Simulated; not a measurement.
**C3H10NP (SMILES CP(C)(C)=N) at BCCD(T)/6-31G(d) (spherical functions)**

What is the electronic atomisation energy of C3H10NP at BCCD(T)/6-31G* (spherical functions)? 

The results are computed with an electronic-structure code.

86 further runs of the same task are left out: 86 set aside as unsound or not needed.

## (1) The system as given

The species is C3H10NP (15 atoms), meant as a singlet with charge 0. SMILES: `CP(C)(C)=N`. Geometry: relaxed at PBE0-D4/def2-TZVP.

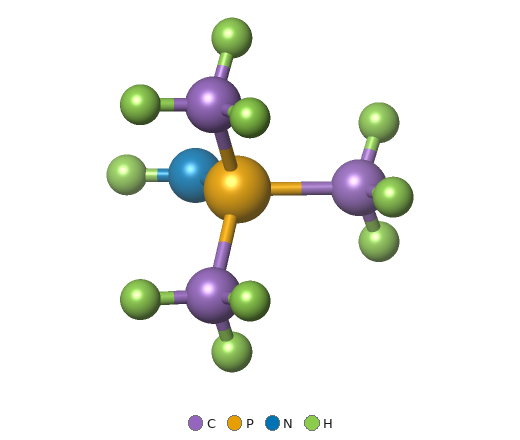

The structure, seen from a chosen angle (carbon purple, phosphorus amber, nitrogen blue, hydrogen green).

## (2) A single-point energy at BCCD(T)/6-31G(d) (spherical functions)

Input file molecule.yaml:

```yaml
crystal:
  periodic: [false, false, false]
  atoms:
    - {symbol: C, position_ang: [-1.617390, 0.188470, 0.317020]}
    - {symbol: P, position_ang: [0.100190, 0.341500, -0.267080]}
    - {symbol: C, position_ang: [1.053810, 0.152060, 1.272220]}
    - {symbol: C, position_ang: [0.407880, -1.175430, -1.185510]}
    - {symbol: N, position_ang: [0.450250, 1.537900, -1.200290]}
    - {symbol: H, position_ang: [-1.860440, 1.052310, 0.939680]}
    - {symbol: H, position_ang: [-1.778920, -0.722680, 0.897680]}
    - {symbol: H, position_ang: [-2.281940, 0.192170, -0.548560]}
    - {symbol: H, position_ang: [0.868540, 1.015650, 1.914770]}
    - {symbol: H, position_ang: [2.116300, 0.131260, 1.024150]}
    - {symbol: H, position_ang: [0.787840, -0.757150, 1.816300]}
    - {symbol: H, position_ang: [0.182960, -2.059590, -0.587070]}
    - {symbol: H, position_ang: [1.455280, -1.192510, -1.488920]}
    - {symbol: H, position_ang: [-0.211330, -1.170900, -2.083270]}
    - {symbol: H, position_ang: [0.326970, 2.466920, -0.821150]}
basis:
  gaussian:
    orbitals: 6-31G_st_-spherical.json
correlation:
  method: bccd_t
  frozen_orbitals: {C: 1, H: 0, "N": 1, P: 5}
accuracy: high
scf:
  omitted_lower_state_checks: [cluster_reference, increment]
```

The basis set 6-31G* is read from a file made from the Basis Set Exchange's data (not shown).

Command:

```
$ dft run molecule.yaml --threads 1 --pin off --max-ram 3480MiB --events-out events.jsonl --progress --plain --runs-dir runs
```

Standard output, shortened:

```text
Warning: RAYON_NUM_THREADS=1 ignored (pool sized by the plan → 1); use --threads N
Functional definition: HF
  name "HF"
[...]
2378 factors; integrals over basis functions are off by at most 4.1e-9 eV
[...]
mean field -14002.32280852 eV, -514.5758720977 hartree, gradient 8.3e-9 eV, S^2 0.000000; 0 other end points of the search recorded, 0 dependent functions left out
9 core orbitals not correlated: weight in the atoms' cores, before any rotation towards them, 1.000 or more for the frozen orbitals, at most 0.000 for the correlated occupied ones
reference -14002.32280852 eV, -514.5758720977 hartree; 16, 16 occupied and 69, 69 virtual orbitals, 2378 factors
second order -18.10964085 eV of doubles, -0.00000000 eV of singles
cycle   1  -19.08374678 eV  change   -9.7e-1 eV  update   1.0e-1
[...]
cycle  19  -19.69276354 eV  change   -2.7e-9 eV  update   3.0e-9
perturbative correction -0.60206015 eV, -0.0221253024 hartree
Total energy: -14022.61763221 eV, -515.3216931122 hartree
Checks for a lower state left out: cluster_reference, increment
```

It took 56 s on 1 thread of Arm Neoverse V2, shared host; peak memory 0.91 GiB.

## (3) The C atom at the same level

Input file molecule.yaml:

```yaml
crystal:
  periodic: [false, false, false]
  atoms:
    - {symbol: C, position_ang: [0.000000, 0.000000, 0.000000]}
basis:
  gaussian: {orbitals: 6-31G_st_-spherical.json}
accuracy: high
scf: {omitted_lower_state_checks: [cluster_reference, increment]}
correlation: {method: bccd_t, frozen_orbitals: {C: 1}}
magnetization: {spin_polarized: true, initial_magnetization: 2}
```

The basis set 6-31G* is read from a file made from the Basis Set Exchange's data (not shown).

Command:

```
$ dft run molecule.yaml --threads 1 --pin off --max-ram 3480MiB --events-out events.jsonl --progress --plain --runs-dir runs
```

Standard output, shortened:

```text
Warning: RAYON_NUM_THREADS=1 ignored (pool sized by the plan → 1); use --threads N
[... 2 set-up lines as earlier in the session ...]
[...]
96 factors; integrals over basis functions are off by at most 1.1e-9 eV
[...]
mean field -1025.34072536 eV, -37.6805766559 hartree, gradient 9.8e-8 eV, S^2 2.004711; 3 other end points of the search recorded, 0 dependent functions left out
1 core orbitals not correlated: weight in the atoms' cores, before any rotation towards them, 1.000 or more for the frozen orbitals, at most 0.000 for the correlated occupied ones
reference -1025.34072536 eV, -37.6805766559 hartree; 3, 1 occupied and 10, 12 virtual orbitals, 96 factors
second order -1.38407350 eV of doubles, -0.00000000 eV of singles
cycle   1  -1.72851400 eV  change   -3.4e-1 eV  update   4.3e-2
[...]
cycle  14  -1.89832066 eV  change  -1.3e-10 eV  update  4.2e-10
perturbative correction -0.02536329 eV, -0.0009320838 hartree
Total energy: -1027.26440931 eV, -37.7512707373 hartree
Checks for a lower state left out: cluster_reference, increment
```

Wall time 0.22 s (1 thread of Arm Neoverse V2, shared host).

## (4) The H atom: a single-point energy at UHF/6-31G(d) (spherical functions)

Input file job.yaml:

```yaml
crystal:
  periodic: [false, false, false]
  atoms:
    - {symbol: H, position_ang: [0.000000, 0.000000, 0.000000]}
basis:
  gaussian:
    orbitals: "6-31G*"
total_charge: 0
magnetization:
  spin_polarized: true
  initial_magnetization: 1
hamiltonian:
  xc: hf
accuracy: high
```

Run the same way, it converges to -0.49823 Eh (log not shown).

## (5) The N atom, same level

Input file in.yaml:

```yaml
crystal:
  periodic: [false, false, false]
  atoms:
    - symbol: "N"
      position_ang: [0.000000, 0.000000, 0.000000]
basis:
  gaussian: {orbitals: 6-31G_st_-spherical.json}
magnetization: {spin_polarized: true, initial_magnetization: 3}
correlation: {method: bccd_t, frozen_orbitals: {"N": 1}}
accuracy: high
scf: {omitted_lower_state_checks: [cluster_reference, increment]}
```

The basis set 6-31G* is read from a file made from the Basis Set Exchange's data (not shown).

Run the same way, it converges to -54.47214 Eh (log not shown).

## (6) The P atom

Input file in.yaml:

```yaml
crystal:
  periodic: [false, false, false]
  atoms:
    - {symbol: P, position_ang: [0.000000, 0.000000, 0.000000]}
basis:
  gaussian:
    orbitals: 6-31G_st_-spherical.json
magnetization:
  spin_polarized: true
  initial_magnetization: 3
correlation:
  method: bccd_t
  frozen_orbitals: {P: 5}
accuracy: high
scf:
  omitted_lower_state_checks: [cluster_reference, increment]
```

The basis set 6-31G* is read from a file made from the Basis Set Exchange's data (not shown).

Run the same way, it converges to -340.76188 Eh (log not shown).

## (7) Summary of results

Level: BCCD(T)/6-31G* (spherical functions), 9 core orbitals frozen.

| quantity | value |
| --- | --- |
| molecule: total energy | -515.32169 Eh |
| molecule: correlation energy (9 core orbitals frozen) | -745.8 mEh |
| molecule: (T) correction | -22.13 mEh |
| C atom: total energy | -37.75127 Eh |
| C atom: correlation energy (1 core orbital frozen) | -70.7 mEh |
| C atom: (T) correction | -0.93 mEh |
| C atom: ⟨S²⟩ of the reference determinant | 2.005 |
| H atom: total energy | -0.49823 Eh |
| H atom: ⟨S²⟩ | 0.750 |
| N atom: total energy | -54.47214 Eh |
| N atom: correlation energy (1 core orbital frozen) | -87.1 mEh |
| N atom: (T) correction | -0.66 mEh |
| N atom: ⟨S²⟩ of the reference determinant | 3.755 |
| P atom: total energy | -340.76188 Eh |
| P atom: correlation energy (5 core orbitals frozen) | -72.9 mEh |
| P atom: (T) correction | -0.99 mEh |
| P atom: ⟨S²⟩ of the reference determinant | 3.750 |
| electronic atomisation energy | 50.383 eV |

What this shows: Taking the molecule apart into free atoms costs 50.38 eV (1162 kcal/mol), before zero-point energy and without spin-orbit coupling. The triples (molecule) make up 3.0 % of the correlation energy. The triples (C atom) make up 1.3 % of the correlation energy. The triples (N atom) make up 0.8 % of the correlation energy. The triples (P atom) make up 1.4 % of the correlation energy.
